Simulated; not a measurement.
# HfC: single-point calculation

- system: HfC (2 atoms in the cell)
- method: DFT, PBE, PAW with the program's default frozen-core files, scalar-relativistic, no spin polarisation

Its volume is 0.70 times that of the source entry. It belongs to a series of runs on one base structure; here: volume scaled by 0.7, to set the pressure. Figures and captions count atoms from 1; the log counts them from 0 in places.

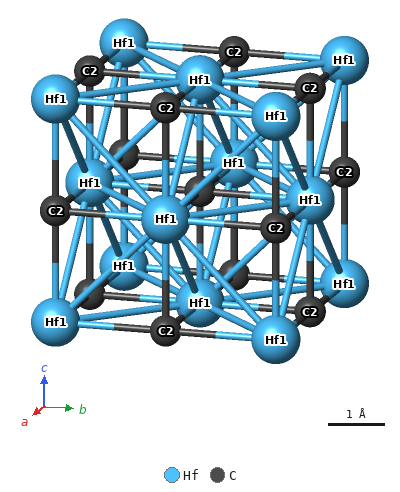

The input geometry (ball-and-stick view of the cell 4 times as large as that of the calculation, set on its symmetry axes, seen slightly off an axis; atoms are numbered from 1 in the order of the input).

## The input
```yaml
crystal:
  lattice:
    - [0.0, 2.0649000982, 2.0649000982]
    - [2.0649000982, 0.0, 2.0649000982]
    - [2.0649000982, 2.0649000982, 0.0]
  atoms:
    - { symbol: Hf, position: [0.0, 0.0, 0.0] }
    - { symbol: C, position: [0.5, 0.5, 0.5] }
kpoints:
  mp_grid: { grid: [17, 17, 17] }
scf:
  occupations: { method: fermi_dirac, width: 0.1 }
hamiltonian:
  xc: pbe
  pseudopotentials: { kind: paw }
output:
  forces: true
  stress: true
  eigenvalues: true
```

Machine: 1 thread of Intel Xeon (Granite Rapids), 64 GiB of memory available, shared host.

Launched with:
```bash
dft run input.yaml --threads 1 --pin off --max-ram 3584MiB --backend cpu --events-out ev --progress --plain --runs-dir out
```

## The program's output
```
Engine: dft, x86_64-unknown-linux-gnu
Pseudopotentials: kind: paw
Pseudopotential: Hf, paw, valence charge 26, recommended cutoff 420 eV (normal), Hf.paw
Pseudopotential: C, paw, valence charge 4, recommended cutoff 420 eV (normal), C.paw
Functional definition: PBE
  parameter kappa = 0.804
  parameter beta = 0.06672455060314922
  exchange = pbe_x(kappa = kappa, mu = beta*pi^2/3)
  correlation = pbe_c(beta = beta)
Crystal: 2 atoms, lattice volume = 17.609 Å³
Basis set: ecut = 420 eV, 331 PW (Γ), exchange–correlation on 40×40×40 points (8 copies of the dense FFT grid, shifted against one another)
Bands: 19, of which v1, the nominal top of the filled ones, is band 15 counted from 1 (14 counted from 0)
Symmetry: 48 space group operations
Space group: Fm-3m (ITA 225), of the structure as read, at distance tolerance 2.6e-5 Å
k-points: 165 of 4913
Non-local potential: Hf, projectors of the file, l = 0: 3, l = 1: 2, l = 2: 2, l = 3: 3
Non-local potential: C, projectors of the file, l = 0: 2, l = 1: 2, l = 2: 1
PAW form: soft (Blöchl's): semilocal exchange-correlation on the pseudo side does not see the compensation charge
PAW one-centre angular grid: Hf, 590 points (default); XC on 64 Gauss nodes
PAW one-centre angular grid: C, 110 points (default); XC on 64 Gauss nodes
Initial density: superposition of atomic densities (neutral atoms: chi_scale 0, normalization atom), corrected by the library's trained network
Initial wavefunctions: pseudopotential atomic-orbital guess
Functional: x = pbe(κ = 0.804, μ = 0.2195149727645171), c = pbe(β = 0.06672455060314922)
SCF iter   1: F=—  HF=-15971.206147 eV  |F-HF|=—  |Δ(HF+E_count)|=         —  Δρ=5.05e-3  dr2=2.58e-3  ethr=1.77e-3  ⟨swp⟩=5.6  Hψ=15476  notcnv=0
preconditioner: auto → none  [metal: Δε(μ)=0.097 eV  Ē_g=19.441 eV  σ=0.100 eV  W_gap=0.24  n_scr=8 (ndim 8)  ℏωp=46.8 eV  f_vac=0.000  D(μ)=0.21/eV (n_scr^D=0)  sad-step TF]
SCF iter   2: F=—  HF=-15971.208506 eV  |F-HF|=—  |Δ(HF+E_count)|=   2.36e-3  Δρ=2.91e-3  dr2=8.29e-4  ethr=8.59e-6  ⟨swp⟩=2.6  Hψ=7216  notcnv=0
SCF iter   3: F=—  HF=-15971.208570 eV  |F-HF|=—  |Δ(HF+E_count)|=   6.42e-5  Δρ=9.81e-4  dr2=7.63e-5  ethr=2.76e-6  ⟨swp⟩=2.1  Hψ=5053  notcnv=0
SCF iter   4: F=—  HF=-15971.208653 eV  |F-HF|=—  |Δ(HF+E_count)|=   8.22e-5  Δρ=1.30e-4  dr2=7.76e-7  ethr=2.54e-7  ⟨swp⟩=2.1  Hψ=5596  notcnv=0
iter 5 did not close the SCF: its close was put off for the readings that it lacked (scf_convergence_deferred on its scf_iter line)
SCF iter   5: F=-15971.208655 eV  HF=-15971.208655 eV  |F-HF|=1.82e-10  |Δ(HF+E_count)|=   2.43e-6  Δρ=1.27e-5  dr2=1.65e-8  ethr=2.59e-9  ⟨swp⟩=2.7  Hψ=6100  notcnv=0
SCF iter   6: F=-15971.208655 eV  HF=-15971.208655 eV  |F-HF|=8.13e-10  |Δ(HF+E_count)|=   4.59e-9  Δρ=3.09e-6  dr2=8.12e-10  ethr=5.51e-11  ⟨swp⟩=4.6  Hψ=15699  notcnv=0
SCF 1 converged in 6 iterations: F = -15971.208655 eV  dr2 = 8.12e-10
  greatest PAW one-centre occupation: 0.998 electrons in one spin orbital (limit 2), on the Hf atom at site 0 (counted from 0), in its partial waves of l = 0
```

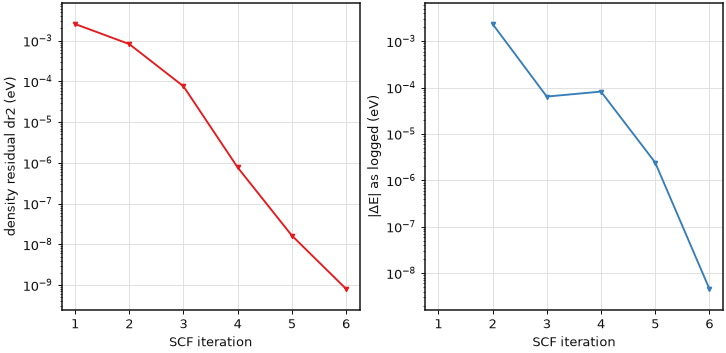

Convergence of the self-consistent field: density residual dr2 and size of the energy change against the SCF iteration. The residual falls at every step.

```
SCF converged after 6 iterations
Free energy (F): -15971.208655 eV
Harris-Foulkes:  -15971.208655 eV  (|F-HF|=8.13e-10)
Internal energy: -15971.201492 eV  (E = F + TS)
E sigma→0 (E₀):  -15971.205074 eV
Entropy (-TS):   -0.007163 eV (-3.581 meV/atom)
Fermi energy:    29.416754 eV
--- Per-component energies (eV) ---
  E_band       = 405.476725
  E_kinetic    = 546.945644
  E_local      = -3984.223231  (includes V_loc(G=0)·N_el)
  E_nonlocal   = -1210.841743
  E_hartree    = 1999.104601
  E_xc         = -359.929352
  E_vxc        = -341.409021  (∫ρ·V_xc dr)
  E_paw        = -7035.821022  (= ΣΔE_a)
  E_vpaw       = 1396.797577  (= ΣTr[D̂ρ^β])
  E_aug_tail   = 0.000006  (compensation charges beyond the density's cutoff)
  E_ewald      = -5926.436395
  E_smearing   = -0.007163  (= −TS)
  E_closure    = 0.000000  (closes the sum)
  Σ components = -15971.208655   (vs F -15971.208655, Δ=0.00e0)
--- Forces (eV/Å), atoms counted from 1 ---
  atom   1  Hf    -0.00000000     0.00000000    -0.00000000
  atom   2  C      0.00000000    -0.00000000     0.00000000
  max |Σ_I F_I| component: 4.01e-30 eV/Å
--- Stress (GPa, compression-positive) ---
      166.733669      -0.000000       0.000000
       -0.000000     166.733669       0.000000
       -0.000000       0.000000     166.733669
  P = ⅓ Tr σ = 166.7337 GPa (1667.337 kbar)
--- Band table (eV; the first three rows and the last of 165) ---
  k-point 0: bands = ["-30.7681", "1.0658", "1.0658", "1.0658", "15.2292", "19.3495", "19.3495", "19.3495", "19.4245", "19.6687", "19.6687", "19.6687", "30.4289", "30.4289", "30.4289", "30.6576", "30.6576", "30.6576", "33.5895"]
  k-point 1: bands = ["-30.7611", "0.9729", "1.0592", "1.0592", "15.3888", "19.3478", "19.3555", "19.3555", "19.4282", "19.6625", "19.6625", "19.6690", "29.4835", "29.8191", "29.8191", "30.8315", "30.8315", "31.3966", "34.2940"]
  k-point 2: bands = ["-30.7409", "0.7152", "1.0404", "1.0404", "15.8420", "19.3441", "19.3733", "19.3733", "19.4393", "19.6451", "19.6451", "19.6696", "28.3215", "28.7508", "28.7508", "31.2331", "31.2331", "32.0161", "35.7585"]
  k-point 164: bands = ["-30.4861", "-0.4052", "-0.2674", "0.2531", "18.2133", "19.4400", "19.5053", "19.5111", "19.5670", "19.5692", "19.6174", "19.8604", "25.2230", "26.3927", "26.5921", "33.5810", "34.3757", "39.0360", "40.2145"]
```

## Key numbers

| quantity | value |
| --- | --- |
| outcome | converged |
| space group (tolerance 0.01 Å) | Fm-3m (225) |
| electrons treated | 30 |
| free energy | −15971.2087 eV |
| Fermi energy | 29.417 eV |
| pressure | 166.73 GPa |
| largest force (length of the vector) | under 0.001 eV/Å |
| wall time | 1.6 s |
| peak memory | 0.38 GiB |

Spin–orbit coupling is left out, which matters for Hf. The cell is under a pressure of 167 GPa at this level, so it is not at its equilibrium volume.
